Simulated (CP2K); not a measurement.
**CH2N2 (methanediimine) at r2SCAN/TZV2P-MOLOPT-SCAN-GTH (core potential)**

What is the energy change on altering one bond length of CH2N2 (methanediimine) at r2SCAN/TZV2P-MOLOPT-SCAN-GTH (core potential)? 

Program for the calculation: CP2K 2026.2.

1 further run of the same task is left out (set aside as unsound or not needed).

## 1. The molecule

The species is CH2N2 (5 atoms), meant as a singlet with charge 0. SMILES: `N=C=N`. The coordinates come from a PBE0-D4/def2-TZVP relaxation.

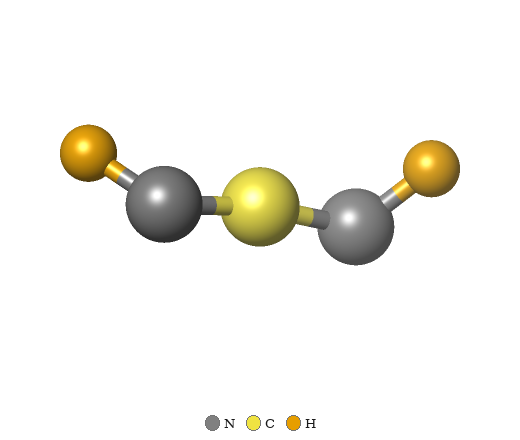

The structure, seen from a chosen angle (nitrogen grey, carbon yellow, hydrogen amber).

## 2. A single-point energy at r2SCAN/TZV2P-MOLOPT-SCAN-GTH (core potential)

File job.inp:

```
&GLOBAL
 PROJECT job
 RUN_TYPE ENERGY
 PRINT_LEVEL MEDIUM
&END
&FORCE_EVAL
 METHOD QS
 &DFT
  BASIS_SET_FILE_NAME BASIS_MOLOPT_UZH
  POTENTIAL_FILE_NAME POTENTIAL_UZH
  ! Quickstep
  &QS
   METHOD GPW
   EPS_DEFAULT 1.0E-10
  &END
  &MGRID
   CUTOFF 550
   REL_CUTOFF 50
   NGRIDS 4
  &END
  ! no periodic images
  &POISSON
   PERIODIC NONE
   POISSON_SOLVER MULTIPOLE
  &END
  &SCF
   SCF_GUESS ATOMIC
   EPS_SCF 1.0E-06
   MAX_SCF 40
   &OT
    MINIMIZER DIIS
    PRECONDITIONER FULL_SINGLE_INVERSE
   &END
   &OUTER_SCF
    EPS_SCF 1.0E-06
    MAX_SCF 5
   &END
  &END
  ! exchange and correlation
  &XC
   &XC_FUNCTIONAL
    &MGGA_X_R2SCAN
    &END
    &MGGA_C_R2SCAN
    &END
   &END
  &END
  &PRINT
   &MOMENTS
    PERIODIC F
    REFERENCE COM
    MAX_MOMENT 1
   &END
   &MO_CUBES
    NLUMO 1
    NHOMO -1
    WRITE_CUBE F
   &END
   &HIRSHFELD OFF
   &END
  &END
 &END
 &SUBSYS
  &CELL
   ABC 10.6 7.9 7.8
   PERIODIC NONE
  &END
  &COORD
   N     -1.223010    -0.197100    -0.034990
   C     -0.008090    -0.139620    -0.075660
   N      1.197320    -0.245880    -0.204970
   H     -1.767940     0.622550    -0.262140
   H      1.801730    -0.039940     0.577760
  &END
  &TOPOLOGY
   &CENTER_COORDINATES
   &END
  &END
  &KIND N
   BASIS_SET TZV2P-MOLOPT-SCAN-GTH-q5
   POTENTIAL GTH-SCAN-q5
  &END
  &KIND C
   BASIS_SET TZV2P-MOLOPT-SCAN-GTH-q4
   POTENTIAL GTH-SCAN-q4
  &END
  &KIND H
   BASIS_SET TZV2P-MOLOPT-SCAN-GTH-q1
   POTENTIAL GTH-SCAN-q1
  &END
 &END
&END
```

Started as:

```bash
$ OMP_NUM_THREADS=1 cp2k.psmp -i job.inp -o job.out
```

What it wrote, cut to the lines that bear on the results:

```text
CP2K| version string:                                       CP2K version 2026.2
[...]
 GLOBAL| Method name                                                        CP2K
[...]
 GLOBAL| Run type                                                         ENERGY
[...]
 DFT| Spin restricted Kohn-Sham (RKS) calculation                            RKS
 DFT| Multiplicity                                                             1
[...]
 DFT| Charge                                                                   0
[...]
 FUNCTIONAL| MGGA_X_R2SCAN:
[...]
 FUNCTIONAL| MGGA_C_R2SCAN:
[...]
 QS| Method:                                                                 GPW
[...]
 QS| Density cutoff [a.u.]:                                                275.0
[...]
 QS| Relative density cutoff [a.u.]:                                        25.0
[...]
                             - Atoms:                                          5
[...]
                             - Spherical basis functions:                    115
[...]
 Number of electrons:                                                         16
[...]
     1 OT DIIS     0.80E-01    1.6     0.17836975       -24.6175299815 -2.46E+01
[...]
    32 OT DIIS     0.80E-01    1.8     0.00000084       -26.7111907718 -1.35E-10
  *** SCF run converged in    32 steps ***
[...]
  Overlap energy of the core charge distribution:               0.00000316717362
  Self energy of the core charge distribution:                -65.81531083526008
  Core Hamiltonian energy:                                     19.67024003542952
  Hartree energy:                                              26.87622774118740
  Exchange-correlation energy:                                 -7.44235088034634
  Total energy:                                               -26.71119077181588
[...]
                     Mulliken Population Analysis
 #  Atom  Element  Kind  Atomic population                           Net charge
       1     N        1          5.188751                             -0.188751
       2     C        2          3.784445                              0.215555
       3     N        1          5.188299                             -0.188299
       4     H        3          0.919243                              0.080757
       5     H        3          0.919262                              0.080738
 # Total charge                             16.000000                 -0.000000
[...]
  Dipole moment [Debye]
    X=  0.1006000E+00 Y=  0.1724636E+01 Z=  0.9349376E+00  Total=      1.9643313
[...]
 HOMO - LUMO gap [eV] :    7.182521
 ENERGY| Total FORCE_EVAL ( QS ) energy [hartree]            -26.711190771815883
[...]
```

Run time: 60 s. Hardware: 1 thread of Arm Neoverse V2, shared host; peak memory 0.94 GiB.

## 3. The distorted shape, same level

File molecule.xyz:

```xyz
5

N     -0.787089    -0.852786     0.146720
C      0.427831    -0.795306     0.106050
N      1.633241    -0.901566    -0.023260
H     -1.767940     0.622550    -0.262140
H      2.237651    -0.695626     0.759470
```

File calc.inp:

```
&GLOBAL
  PROJECT calc
  RUN_TYPE ENERGY
  PRINT_LEVEL MEDIUM
&END GLOBAL

&FORCE_EVAL
  METHOD QS
  &DFT
    BASIS_SET_FILE_NAME BASIS_MOLOPT_UZH
    POTENTIAL_FILE_NAME POTENTIAL_UZH
    # Quickstep
    &QS
      METHOD GPW
      EPS_DEFAULT 1.0E-10
    &END QS
    &MGRID
      CUTOFF 550
      REL_CUTOFF 50
      NGRIDS 4
    &END MGRID
    # cluster boundary conditions
    &POISSON
      PERIODIC NONE
      POISSON_SOLVER MULTIPOLE
    &END POISSON
    # self-consistent field
    &SCF
      SCF_GUESS ATOMIC
      EPS_SCF 1.0E-06
      MAX_SCF 30
      &OT
        MINIMIZER DIIS
        PRECONDITIONER FULL_ALL
      &END OT
      &OUTER_SCF
        EPS_SCF 1.0E-06
        MAX_SCF 8
      &END OUTER_SCF
    &END SCF
    &XC
      &XC_FUNCTIONAL
        &MGGA_X_R2SCAN
        &END MGGA_X_R2SCAN
        &MGGA_C_R2SCAN
        &END MGGA_C_R2SCAN
      &END XC_FUNCTIONAL
    &END XC
    &PRINT
      &MOMENTS
        PERIODIC F
        REFERENCE COM
        MAX_MOMENT 1
      &END MOMENTS
      &MO_CUBES
        NLUMO 1
        NHOMO -1
        WRITE_CUBE F
      &END MO_CUBES
      &HIRSHFELD OFF
      &END HIRSHFELD
    &END PRINT
  &END DFT
  &SUBSYS
    # vacuum box
    &CELL
      ABC 11 8.5 8
      PERIODIC NONE
    &END CELL
    &TOPOLOGY
      COORD_FILE_NAME molecule.xyz
      COORD_FILE_FORMAT XYZ
      &CENTER_COORDINATES
      &END CENTER_COORDINATES
    &END TOPOLOGY
    &KIND N
      BASIS_SET TZV2P-MOLOPT-SCAN-GTH-q5
      POTENTIAL GTH-SCAN-q5
    &END KIND
    &KIND C
      BASIS_SET TZV2P-MOLOPT-SCAN-GTH-q4
      POTENTIAL GTH-SCAN-q4
    &END KIND
    &KIND H
      BASIS_SET TZV2P-MOLOPT-SCAN-GTH-q1
      POTENTIAL GTH-SCAN-q1
    &END KIND
  &END SUBSYS
&END FORCE_EVAL
```

Started as:

```bash
$ OMP_NUM_THREADS=1 cp2k.psmp calc.inp > calc.out
```

What it wrote, cut to the lines that bear on the results:

```text
CP2K| version string:                                       CP2K version 2026.2
[...]
 GLOBAL| Method name                                                        CP2K
[...]
 GLOBAL| Run type                                                         ENERGY
[...]
 DFT| Spin restricted Kohn-Sham (RKS) calculation                            RKS
 DFT| Multiplicity                                                             1
[...]
 DFT| Charge                                                                   0
[...]
 FUNCTIONAL| MGGA_X_R2SCAN:
[...]
 FUNCTIONAL| MGGA_C_R2SCAN:
[...]
 QS| Method:                                                                 GPW
[...]
 QS| Density cutoff [a.u.]:                                                275.0
[...]
 QS| Relative density cutoff [a.u.]:                                        25.0
[...]
                             - Atoms:                                          5
[...]
                             - Spherical basis functions:                    115
[...]
 Number of electrons:                                                         16
[...]
     1 OT DIIS     0.15E+00    1.7     0.17527934       -25.0558729389 -2.51E+01
[...]
     2 OT DIIS     0.15E+00    1.9     0.00000099       -26.5793505771 -9.57E-11
  *** SCF run converged in     2 steps ***
[...]
  Overlap energy of the core charge distribution:               0.00000305598585
  Self energy of the core charge distribution:                -65.81531083526008
  Core Hamiltonian energy:                                     19.25834368168247
  Hartree energy:                                              27.23662480834682
  Exchange-correlation energy:                                 -7.25901128781946
  Total energy:                                               -26.57935057706442
[...]
  Dipole moment [Debye]
    X=  0.5943715E+00 Y=  0.1798558E+01 Z=  0.8980298E+00  Total=      2.0963169
[...]
 WARNING : did not converge in ot_eigensolver
 number of iterations          299  exceeded maximum
 current gradient / target gradient   1.6685816152010120E-004  /    1.0000000000000001E-005
[...]
 HOMO - LUMO gap [eV] :    2.566743
 ENERGY| Total FORCE_EVAL ( QS ) energy [hartree]            -26.579350577064417
[...]
```

It took 65 s on 1 thread of Arm Neoverse V2, shared host; peak memory 0.99 GiB.

## 4. Outcome

Level: r2SCAN/TZV2P-MOLOPT-SCAN-GTH (core potential).

| quantity | value |
| --- | --- |
| first shape: total energy | -26.71119 Eh |
| first shape: dipole moment | 1.96 D |
| first shape: HOMO energy | -7.20 eV |
| first shape: LUMO energy | -0.02 eV |
| first shape: HOMO–LUMO gap | 7.18 eV |
| distorted shape: total energy | -26.57935 Eh |
| distorted shape: dipole moment | 2.10 D |
| distorted shape: HOMO energy | -7.16 eV |
| distorted shape: LUMO energy | -4.59 eV |
| distorted shape: HOMO–LUMO gap | 2.57 eV |
| energy change with the N1–H4 bond stretched from 1.010 to 1.818 Å | 3.588 eV |

In words: One bond (distorted shape) is far stretched, which a spin-restricted single reference describes badly; a broken-symmetry solution may lie lower. With the N1–H4 bond stretched from 1.010 to 1.818 Å the energy rises by 3.59 eV (83 kcal/mol). The first shape isn't relaxed at this level, so the change isn't measured from a minimum. A restricted reference can't describe the breaking bond well at this length.
